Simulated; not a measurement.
# AlPt3N (built on the sites of a database entry of InNi3N): following an unstable mode

Which phase does AlPt3N (built on the sites of a database entry of InNi3N) fall into along its unstable mode, and how much energy does it gain?

Method: DFT RPBE, scalar-relativistic, plane waves, PAW.

The structure was built from a prototype and need not be the compound's stable phase.

### 1. The starting structure

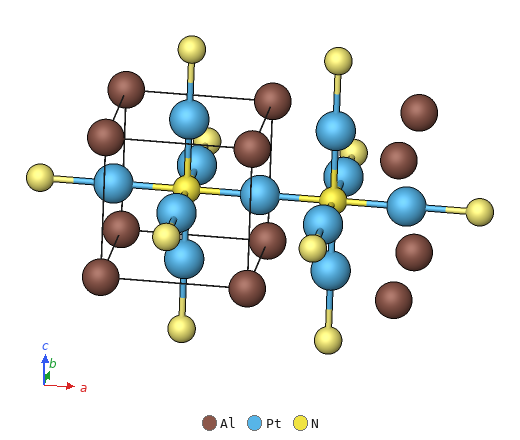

Start, viewed slightly off an axis; aluminium brown, platinum blue, nitrogen yellow. 2×1×1 cells are drawn. Some periodic images of atoms are drawn too.

### 2. The dispersion

The cell comes from relaxations at this level that are not shown. Stability and thermal properties need the whole zone. Linear response on a 4×4×4 q mesh gives force constants as far as a supercell of that size would.

The input, input.yaml:

```yaml
crystal:
  lattice:
    - [4.2086436197, 0.0, 0.0]
    - [0.0, 4.2086436197, 0.0]
    - [0.0, 0.0, 4.2086436197]
  atoms:
    - { symbol: Al, position: [0.0, 0.0, 0.0] }
    - { symbol: Pt, position: [0.5, 0.5, 0.0] }
    - { symbol: Pt, position: [0.5, 0.0, 0.5] }
    - { symbol: Pt, position: [0.0, 0.5, 0.5] }
    - { symbol: "N", position: [0.5, 0.5, 0.5] }
kpoints:
  mp_grid: { grid: [8, 8, 8] }
hamiltonian:
  xc: rpbe
scf:
  occupations: { method: methfessel_paxton, width: 0.2 }
output:
  eigenvalues: true
phonons:
  method: dfpt
  qmesh: [4, 4, 4]
  temperatures: { t_max: 1000, t_step: 50 }
  qpath:
    path:
      - [[0.0, 0.0, 0.0], [0.0, 0.5, 0.0], [0.5, 0.5, 0.0], [0.0, 0.0, 0.0], [0.5, 0.5, 0.5], [0.0, 0.5, 0.0]]
      - [[0.5, 0.5, 0.5], [0.5, 0.5, 0.0]]
    npoints: 10
```

On the command line:

```
> dft run input.yaml --threads 8 --pin off --max-ram 14336MiB --backend cpu --events-out ev --progress --plain --runs-dir out
```

Numbers of over 12 decimals in the logs are rounded to 6 here.

What it wrote:

```text
Engine: dft, aarch64-unknown-linux-gnu
Pseudopotentials: kind: paw
Pseudopotential: Al, paw, valence charge 3, recommended cutoff 420 eV (normal), Al.paw
Pseudopotential: Pt, paw, valence charge 18, recommended cutoff 420 eV (normal), Pt.paw
Pseudopotential: N, paw, valence charge 5, recommended cutoff 420 eV (normal), N.paw
Functional definition: RPBE
  parameter kappa = 0.804
  parameter beta = 0.066725
  exchange = rpbe_x(kappa = kappa, mu = beta*pi^2/3)
  correlation = pbe_c(beta = beta)
Crystal: 5 atoms, lattice volume = 74.546 Å³
Basis set: ecut = 420 eV, 1419 PW (Γ), exchange–correlation on 60×60×60 points (8 copies of the dense FFT grid, shifted against one another)
Bands: 38, of which v1, the nominal top of the filled ones, is band 31 counted from 1 (30 counted from 0)
Symmetry: 48 space group operations
k-points: 35 of 512
Non-local potential: Al, projectors of the file, l = 0: 2, l = 1: 2, l = 2: 1
Non-local potential: Pt, projectors of the file, l = 0: 3, l = 1: 2, l = 2: 2, l = 3: 1
Non-local potential: N, projectors of the file, l = 0: 2, l = 1: 2, l = 2: 1
PAW form: soft (Blöchl's): semilocal exchange-correlation on the pseudo side does not see the compensation charge
PAW frozen core: Al, regenerated for the run's functional, and the local potential with it (the file was generated under x = pbe(κ = 0.804, μ = 0.219515), c = pbe(β = 0.066725))
PAW frozen core: Pt, regenerated for the run's functional, and the local potential with it (the file was generated under x = pbe(κ = 0.804, μ = 0.219515), c = pbe(β = 0.066725))
PAW frozen core: N, regenerated for the run's functional, and the local potential with it (the file was generated under x = pbe(κ = 0.804, μ = 0.219515), c = pbe(β = 0.066725))
PAW one-centre angular grid: Al, 110 points (default); XC on 64 Gauss nodes
PAW one-centre angular grid: Pt, 590 points (default); XC on 64 Gauss nodes
PAW one-centre angular grid: N, 110 points (default); XC on 64 Gauss nodes
Initial density: superposition of atomic densities (neutral atoms: chi_scale 0, normalization atom), corrected by the library's trained network
Initial wavefunctions: pseudopotential atomic-orbital guess
Functional: x = rpbe, c = pbe(β = 0.066725)
SCF iter   1: F=—  HF=-38534.590149 eV  |F-HF|=—  |Δ(HF+E_count)|=         —  Δρ=1.18e-2  dr2=1.34e-1  ethr=1.77e-3  ⟨swp⟩=5.3  Hψ=4622  notcnv=0
preconditioner: auto → Kerker (q_TF=auto, 2.646 Å⁻¹)  [metal: Δε(μ)=0.060 eV  Ē_g=8.046 eV  σ=0.200 eV  W_gap=0.24  n_scr=26 (ndim 8)  ℏωp=26.5 eV  f_vac=0.000  D(μ)=1.99/eV (n_scr^D=18)]
SCF iter   2: F=—  HF=-38534.571293 eV  |F-HF|=—  |Δ(HF+E_count)|=   1.89e-2  S|Δr|=    0.00e0  Δρ=6.19e-3  dr2=4.36e-2  ethr=2.17e-4  ⟨swp⟩=1.0  Hψ=1610  notcnv=0
SCF iter   3: F=—  HF=-38534.561945 eV  |F-HF|=—  |Δ(HF+E_count)|=   9.35e-3  S|Δr|=    0.00e0  Δρ=1.26e-3  dr2=2.98e-3  ethr=7.04e-5  ⟨swp⟩=2.1  Hψ=1667  notcnv=0
SCF iter   4: F=—  HF=-38534.560841 eV  |F-HF|=—  |Δ(HF+E_count)|=   1.10e-3  S|Δr|=    0.00e0  Δρ=3.53e-4  dr2=1.09e-4  ethr=4.80e-6  ⟨swp⟩=2.0  Hψ=1663  notcnv=0
SCF iter   5: F=—  HF=-38534.560800 eV  |F-HF|=—  |Δ(HF+E_count)|=   4.14e-5  S|Δr|=    0.00e0  Δρ=5.98e-5  dr2=3.24e-6  ethr=1.76e-7  ⟨swp⟩=2.0  Hψ=1751  notcnv=0
SCF iter   6: F=—  HF=-38534.560793 eV  |F-HF|=—  |Δ(HF+E_count)|=   6.36e-6  S|Δr|=    0.00e0  Δρ=1.33e-5  dr2=1.31e-7  ethr=5.23e-9  ⟨swp⟩=2.5  Hψ=1937  notcnv=0
SCF iter   7: F=—  HF=-38534.560793 eV  |F-HF|=—  |Δ(HF+E_count)|=   2.31e-9  S|Δr|=    0.00e0  Δρ=2.66e-6  dr2=5.41e-9  ethr=2.11e-10  ⟨swp⟩=2.2  Hψ=1952  notcnv=0
SCF iter   8: F=—  HF=-38534.560793 eV  |F-HF|=—  |Δ(HF+E_count)|=  6.84e-10  S|Δr|=    0.00e0  Δρ=6.17e-7  dr2=2.67e-10  ethr=8.73e-12  ⟨swp⟩=2.0  Hψ=1694  notcnv=0
SCF iter   9: F=—  HF=-38534.560793 eV  |F-HF|=—  |Δ(HF+E_count)|=  4.37e-11  S|Δr|=    0.00e0  Δρ=1.38e-7  dr2=1.81e-11  ethr=1.00e-12  ⟨swp⟩=2.0  Hψ=2020  notcnv=0
SCF iter  10: F=-38534.560793 eV  HF=-38534.560793 eV  |F-HF|=7.28e-12  |Δ(HF+E_count)|=    0.00e0  S|Δr|=    0.00e0  Δρ=3.13e-8  dr2=7.58e-13  ethr=1.00e-12  ⟨swp⟩=8.7  Hψ=5453  notcnv=0
SCF 1 converged in 10 iterations: F = -38534.560793 eV  dr2 = 7.58e-13
  greatest PAW one-centre occupation: 1.000 electrons in one spin orbital (limit 2), on the Pt atom at site 3 (counted from 0), in its partial waves of l = 0
Initial density: read from a saved state, or passed on in memory by an earlier SCF of this step, an earlier step, the calling program or the single point that the run made first
iter 1 solved again at ethr=7.59e-8 eV; its pass at ethr=3.10e-3 eV (dr2=4.70e-5 eV) is discarded
SCF iter   1: F=—  HF=-38534.560796 eV  |F-HF|=—  |Δ(HF+E_count)|=         —  Δρ=5.36e-7  dr2=1.82e-10  ethr=7.59e-8  ⟨swp⟩=3.0  Hψ=7794  notcnv=0
eigensolver tolerance schedule: the retry pair's looser diagonalisation over-reported the residual by 258342.31 of it (diagonalisation noise at an unbounded share of the residual, at the tolerance the schedule requests for it); recorded, not acted on — ethr = c·dr2/N_el stays at c = 1.0e-1
preconditioner: auto → Kerker (q_TF=auto, 2.646 Å⁻¹)  [metal: Δε(μ)=0.009 eV  Ē_g=7.998 eV  σ=0.200 eV  W_gap=0.04  n_scr=26 (ndim 8)  ℏωp=26.5 eV  f_vac=0.000  D(μ)=2.30/eV (n_scr^D=18)]
SCF iter   2: F=—  HF=-38534.560793 eV  |F-HF|=—  |Δ(HF+E_count)|=   2.85e-6  S|Δr|=    0.00e0  Δρ=2.77e-7  dr2=4.02e-11  ethr=1.00e-12  ⟨swp⟩=3.1  Hψ=3353  notcnv=0
SCF iter   3: F=—  HF=-38534.560793 eV  |F-HF|=—  |Δ(HF+E_count)|=    0.00e0  S|Δr|=    0.00e0  Δρ=1.81e-7  dr2=1.71e-11  ethr=1.00e-12  ⟨swp⟩=3.3  Hψ=3107  notcnv=0
SCF iter   4: F=-38534.560793 eV  HF=-38534.560793 eV  |F-HF|=7.28e-12  |Δ(HF+E_count)|=  1.46e-11  S|Δr|=    0.00e0  Δρ=6.33e-8  dr2=2.19e-12  ethr=1.00e-12  ⟨swp⟩=2.0  Hψ=2559  notcnv=0
SCF 2 converged in 4 iterations: F = -38534.560793 eV  dr2 = 2.19e-12
  greatest PAW one-centre occupation: 1.000 electrons in one spin orbital (limit 2), on the Pt atom at site 2 (counted from 0), in its partial waves of l = 0
phonons: the bands overlap, so this run is a metal and interpolates without the dipole-dipole term. If the crystal is really an insulator or semiconductor, its LO-TO splitting is missing
NSCF: frozen V_eff on 35 k-points
NSCF: frozen V_eff on 125 k-points
DFPT response loops at q = (0, 0, 0) (fractional): preconditioner auto → Kerker (q_TF=auto, 2.646 Å⁻¹) (partly filled bands, converged f_vac=0.000); β = 1.00, the filter's whole step (`scf.mixing.beta` (0.50) is not read by the response loops under this deck's `scf.mixing.preconditioner`; to damp them name `kerker` or `kerker_dos`, under which they read `scf.mixing.beta`, and type it under 1.00, their step now; both keys bind the ground state too); Broyden in place of MSR1
NSCF: frozen V_eff on 400 k-points
DFPT response loops at q = (0, 0, 0.25) (fractional): mixed as the last ones told, above
NSCF: frozen V_eff on 250 k-points
DFPT response loops at q = (0, 0, -0.5) (fractional): mixed as the last ones told, above
NSCF: frozen V_eff on 640 k-points
DFPT response loops at q = (0, 0.25, 0.25) (fractional): mixed as the last ones told, above
NSCF: frozen V_eff on 400 k-points
DFPT response loops at q = (0, 0.25, -0.5) (fractional): mixed as the last ones told, above
NSCF: frozen V_eff on 250 k-points
DFPT response loops at q = (0, -0.5, -0.5) (fractional): mixed as the last ones told, above
NSCF: frozen V_eff on 1024 k-points
DFPT response loops at q = (0.25, 0.25, 0.25) (fractional): mixed as the last ones told, above
NSCF: frozen V_eff on 640 k-points
DFPT response loops at q = (0.25, 0.25, -0.5) (fractional): mixed as the last ones told, above
NSCF: frozen V_eff on 400 k-points
DFPT response loops at q = (0.25, -0.5, -0.5) (fractional): mixed as the last ones told, above
NSCF: frozen V_eff on 250 k-points
DFPT response loops at q = (-0.5, -0.5, -0.5) (fractional): mixed as the last ones told, above
SCF converged after 10 iterations
Stability not checked: this state was not tested for a lower state beside it, because cold or Methfessel-Paxton smearing, or corrected tetrahedra, fill the levels in a way that the test cannot read (fill_not_monotonic; see scf.lower_state_search)
Free energy (F): -38534.560793 eV
Harris-Foulkes:  -38534.560793 eV  (|F-HF|=7.28e-12)
Internal energy: -38534.564823 eV  (E = F + TS)
E sigma→0 (E₀):  -38534.561801 eV
Entropy (-TS):   0.004029 eV (0.806 meV/atom)
Fermi energy:    17.156097 eV
--- Per-component energies (eV) ---
  E_band       = -656.477069
  E_kinetic    = 2066.612846
  E_local      = -6712.338255  (includes V_loc(G=0)·N_el)
  E_nonlocal   = 654.710634
  E_hartree    = 2614.765977
  E_xc         = -883.352198
  E_vxc        = -1009.861124  (∫ρ·V_xc dr)
  E_paw        = -29001.949857  (= ΣΔE_a)
  E_vpaw       = -885.133882  (= ΣTr[D̂ρ^β])
  E_aug_tail   = 0.000732  (compensation charges beyond the density's cutoff)
  E_ewald      = -7272.867186
  E_core_change = -0.147516  (= ΣΔE_core)
  E_smearing   = 0.004029  (= −TS)
  E_closure    = -0.000000  (closes the sum)
  Σ components = -38534.560793   (vs F -38534.560793, Δ=0.00e0)
--- Band table (eV; the first three rows and the last of 35) ---
  k-point 0: bands = [... 27 lower, 16.3705, 16.4006, 16.4006, 16.4006, 17.9790, 17.9790, 17.9790, 18.4345, ... 3 higher]
  k-point 1: bands = [... 27 lower, 16.2471, 16.3249, 16.3249, 16.4009, 17.6208, 18.2945, 18.2945, 18.5615, ... 3 higher]
  k-point 2: bands = [... 27 lower, 15.8916, 16.1711, 16.1711, 16.4016, 17.5610, 18.5789, 19.0912, 19.0912, ... 3 higher]
  k-point 34: bands = [... 27 lower, 15.0251, 16.2060, 16.2060, 16.2060, 17.9177, 17.9177, 17.9177, 18.4578, ... 3 higher]
--- Phonons (Γ-DFPT): 4 representative perturbations + reference (Σ response iterations 14) ---
  ASR residual: 5.603e-5 → 0.000e0 eV/Å²; symmetrization residual: 4.174e-6 eV/Å²
  ASR residual per site (eV/Å²): 3.48e-5 2.54e-5 2.54e-5 2.54e-5 5.60e-5
  Γ frequencies (cm⁻¹): -139.68 -139.68 -139.68 -96.30 -96.30 -96.30 0.00 0.00 0.00 61.61 61.61 61.61 271.18 271.18 271.18
--- Phonons (arbitrary-q DFPT): 10 irreducible q on the 4×4×4 mesh ---
  q = [0.0000, 0.0000, 0.0000] (star 1, of the zone-centre solve; hermiticity 5.94e-7, symmetrization 9.29e-13): -139.68 -139.68 -139.68 -96.30 -96.30 -96.30 -0.00 -0.00 0.00 61.61 61.61 61.61 271.18 271.18 271.18
  q = [0.0000, 0.0000, 0.2500] (star 6, 9 solved perturbations in 1560 linear systems a pass and spin channel, the states on 200 of 512 k-point pairs; hermiticity 6.47e-7, symmetrization 3.27e-13): -126.50 -126.50 -86.06 -86.06 -84.67 -34.61 -22.49 -22.49 62.55 62.55 99.22 125.07 279.74 279.74 400.61
  q = [0.0000, 0.0000, -0.5000] (star 3, 9 solved perturbations in 975 linear systems a pass and spin channel, the states on 125 of 512 k-point pairs; hermiticity 5.89e-7, symmetrization 1.13e-12): -105.66 -105.66 -83.36 -69.51 -69.51 -32.25 -32.25 46.42 62.97 62.97 139.09 158.71 290.00 290.00 513.28
  q = [0.0000, 0.2500, 0.2500] (star 12, 9 solved perturbations in 2460 linear systems a pass and spin channel, the states on 320 of 512 k-point pairs; hermiticity 6.41e-7, symmetrization 1.91e-13): -109.18 -88.86 -83.94 -69.73 -68.87 -39.43 11.49 54.52 69.74 106.63 109.37 142.04 288.61 394.83 395.49
  q = [0.0000, 0.2500, -0.5000] (star 12, 15 solved perturbations on 200 of 512 k-point pairs; hermiticity 5.86e-7, symmetrization 4.71e-14): -93.84 -81.80 -67.77 -65.50 -53.05 -52.71 64.46 76.89 79.52 88.51 125.62 158.63 299.51 385.07 503.08
  q = [0.0000, -0.5000, -0.5000] (star 3, 9 solved perturbations in 975 linear systems a pass and spin channel, the states on 125 of 512 k-point pairs; hermiticity 4.70e-7, symmetrization 1.41e-13): -73.48 -67.66 -67.66 -67.55 -66.97 -66.97 81.11 85.84 86.35 86.35 119.34 161.79 307.96 491.96 491.96
  q = [0.2500, 0.2500, 0.2500] (star 8, 4 solved perturbations in 1376 linear systems a pass and spin channel, the states on 512 of 512 k-point pairs; hermiticity 3.19e-7, symmetrization 5.15e-13): -93.08 -84.51 -84.51 -49.80 -49.80 18.31 57.83 57.83 98.14 98.14 116.30 155.98 383.50 383.50 394.66
  q = [0.2500, 0.2500, -0.5000] (star 12, 9 solved perturbations in 2460 linear systems a pass and spin channel, the states on 320 of 512 k-point pairs; hermiticity 3.11e-7, symmetrization 5.49e-13): -86.78 -82.33 -63.30 -25.75 -25.65 59.84 67.96 84.67 85.80 88.49 111.48 165.96 372.70 384.35 497.67
  q = [0.2500, -0.5000, -0.5000] (star 6, 9 solved perturbations in 1560 linear systems a pass and spin channel, the states on 200 of 512 k-point pairs; hermiticity 4.00e-7, symmetrization 1.52e-13): -73.02 -73.02 -66.71 32.29 32.29 48.73 70.29 70.29 86.17 89.53 119.37 176.79 380.58 492.83 492.83
  q = [-0.5000, -0.5000, -0.5000] (star 1, 4 solved perturbations in 350 linear systems a pass and spin channel, the states on 125 of 512 k-point pairs; hermiticity 3.53e-7, symmetrization 1.40e-12): -65.74 -65.74 -65.74 -27.91 -27.91 -27.91 83.84 83.84 83.84 120.36 120.36 190.16 489.36 489.36 489.36
  sum rule: each row above includes the acoustic sum rule's correction from the zone centre's row sums; it moved no ω² by more than (1.04 cm⁻¹)²
  mesh force constants: q→R imaginary residual 5.76e-19; ASR residual 5.603e-5 → 0.000e0 eV/Å²; symmetrization residual 1.599e-14 eV/Å²
  interpolated dispersion: 62 rows × 15 modes
  density of states and harmonic sums: on the 16×16×16 q-mesh, interpolated from the force constants of a 4×4×4 supercell (no non-analytic term)
  largest difference from the sums on the solved wave vectors: F 4.08e-2 eV, S 5.29e-5 and C_V 1.44e-5 eV/K
  zero-point energy: 0.107808 eV/cell   skipped modes (ω ≤ 0): 931, of them read as no rigid motion or as one in doubt: 928 (5.546e0 modes/cell left out, lowest -139.68 cm⁻¹)   left out of the sums: 3.70e-1 of the cell's modes: C_V's classical limit lies that fraction below 3 k_B per atom; for a crystal, a wire or a layer, F and S can be off by more, and a phonons.interpolated_qmesh denser along its periods is the remedy for the sampling
```

Elapsed: 8.5 min, on 8 threads of Arm Neoverse V2, shared host; peak memory 3.2 GiB.

In the SCF lines HF is the Harris–Foulkes energy and dr2 the Hartree energy of the density residual, in eV; the loop may stop once dr2 is under the threshold and the program's other checks hold. Hψ counts applications of the Hamiltonian.

This step gave:

| Property | Result |
| --- | --- |
| volume per atom | 14.91 Å³ |
| gap on the k-mesh | 0 eV |
| sum-rule residual before enforcement | 5.60e-5 eV/Å² |
| lowest frequency on the path | -139.7 cm⁻¹ |
| point group | m-3m |
| highest frequency on the path or at a solved wavevector | 513.3 cm⁻¹ |
| highest optical mode at the zone centre (no LO-TO term) | 271.2 cm⁻¹ |
| lowest optical zone-centre mode | -139.7 cm⁻¹ |
| lowest mode on the q mesh (acoustic modes at Γ apart) | -139.7 cm⁻¹ |

Frequencies (cm⁻¹) solved at each irreducible wavevector; negative means imaginary. Frequencies by wavevector, by row:

| q in reciprocal lattice units | star | mode 1 | mode 2 | mode 3 | mode 4 | mode 13 | mode 14 | mode 15 |
| --- | --- | --- | --- | --- | --- | --- | --- | --- |
| 0 0 0 | 1 | -139.7 | -139.7 | -139.7 | -96.3 | 271.2 | 271.2 | 271.2 |
| 0 0 0.25 | 6 | -126.5 | -126.5 | -86.1 | -86.1 | 279.7 | 279.7 | 400.6 |
| 0 0 -0.5 | 3 | -105.7 | -105.7 | -83.4 | -69.5 | 290 | 290 | 513.3 |
| 0 0.25 0.25 | 12 | -109.2 | -88.9 | -83.9 | -69.7 | 288.6 | 394.8 | 395.5 |
| 0 0.25 -0.5 | 12 | -93.8 | -81.8 | -67.8 | -65.5 | 299.5 | 385.1 | 503.1 |
| 0 -0.5 -0.5 | 3 | -73.5 | -67.7 | -67.7 | -67.5 | 308 | 492 | 492 |
| 0.25 0.25 0.25 | 8 | -93.1 | -84.5 | -84.5 | -49.8 | 383.5 | 383.5 | 394.7 |
| 0.25 0.25 -0.5 | 12 | -86.8 | -82.3 | -63.3 | -25.8 | 372.7 | 384.4 | 497.7 |
| 0.25 -0.5 -0.5 | 6 | -73 | -73 | -66.7 | 32.3 | 380.6 | 492.8 | 492.8 |
| -0.5 -0.5 -0.5 | 1 | -65.7 | -65.7 | -65.7 | -27.9 | 489.4 | 489.4 | 489.4 |

Interpolated from a 4×4×4 q mesh. Phonon branches along the path, in cm⁻¹:

| point | branch 1 | branch 2 | branch 3 | branch 4 | branch 12 | branch 13 | branch 14 | branch 15 |
| --- | --- | --- | --- | --- | --- | --- | --- | --- |
| Γ | -140 | -140 | -140 | -96 | 62 | 271 | 271 | 271 |
| X | -106 | -106 | -83 | -70 | 159 | 290 | 290 | 513 |
| M | -74 | -68 | -68 | -68 | 162 | 308 | 492 | 492 |
| Γ | -140 | -140 | -140 | -96 | 62 | 271 | 271 | 271 |
| R | -66 | -66 | -66 | -28 | 190 | 489 | 489 | 489 |
| X | -106 | -106 | -83 | -70 | 159 | 290 | 290 | 513 |
| jump to R | -66 | -66 | -66 | -28 | 190 | 489 | 489 | 489 |
| M | -74 | -68 | -68 | -68 | 162 | 308 | 492 | 492 |

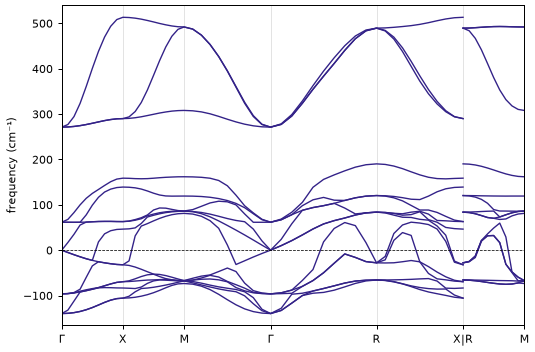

Phonon branches along the path.

Symmetry leaves 10 wavevectors to solve. The lowest mode among them, the acoustic zeros apart, lies at Γ and is imaginary, 139.7i cm⁻¹, so the energy falls along it.

### 3. The mode frozen in, largest atomic shift 0 Å

The mode followed lies at Γ with frequency 139.7i cm⁻¹ and is 3-fold degenerate, the softest among the wavevectors solved. At small amplitude the distorted cell has space group no. 38 by a symmetry search on the positions. The undistorted cell that holds it gives the zero of energy on the same k mesh.

input.yaml, the sections that differ from step 2:

```yaml
output:
  forces: true
  stress: true
  eigenvalues: true
# crystal, kpoints, hamiltonian, scf: as in step 2
# phonons: removed
```

What it wrote:

```text
[...]
Crystal: 5 atoms, lattice volume = 74.546 Å³
Basis set: ecut = 420 eV, 1419 PW (Γ), exchange–correlation on 60×60×60 points (8 copies of the dense FFT grid, shifted against one another)
Bands: 38, of which v1, the nominal top of the filled ones, is band 31 counted from 1 (30 counted from 0)
Symmetry: 48 space group operations
[...]
k-points: 35 of 512
[...]
k-point 0: bands = [... 27 lower, 16.3705, 16.4006, 16.4006, 16.4006, 17.9790, 17.9790, 17.9790, 18.4345, ... 3 higher]
  k-point 1: bands = [... 27 lower, 16.2471, 16.3249, 16.3249, 16.4009, 17.6208, 18.2945, 18.2945, 18.5615, ... 3 higher]
  k-point 2: bands = [... 27 lower, 15.8916, 16.1711, 16.1711, 16.4016, 17.5610, 18.5789, 19.0912, 19.0912, ... 3 higher]
  k-point 34: bands = [... 27 lower, 15.0251, 16.2060, 16.2060, 16.2060, 17.9177, 17.9177, 17.9177, 18.4578, ... 3 higher]
[key lines of the parts left out:]
SCF converged after 7 iterations
Free energy (F): -38534.560793 eV
Fermi energy:    17.156105 eV
P = ⅓ Tr σ = -0.0003 GPa (-0.003 kbar)
```

The job ended after 0.78 s (8 threads; peak memory 0.46 GiB; 4.3 s of CPU time).

Numbers from this step:

```
pressure                         : -2.79e-4 GPa
energy from the undistorted cell : 0 meV/atom
```

The run ends at a pressure of 0.00 GPa.

[end of part 1 of 3]

[Logs are printed without paths, hosts, clocks, repeated set-up lines and the standing remarks that a program may print on its own settings, such as how far it seeks lower states.]

[Hosts, paths, dates, database ids (printed as entryN), source tags and the programs' standing remarks are cut or masked in the printed files.]
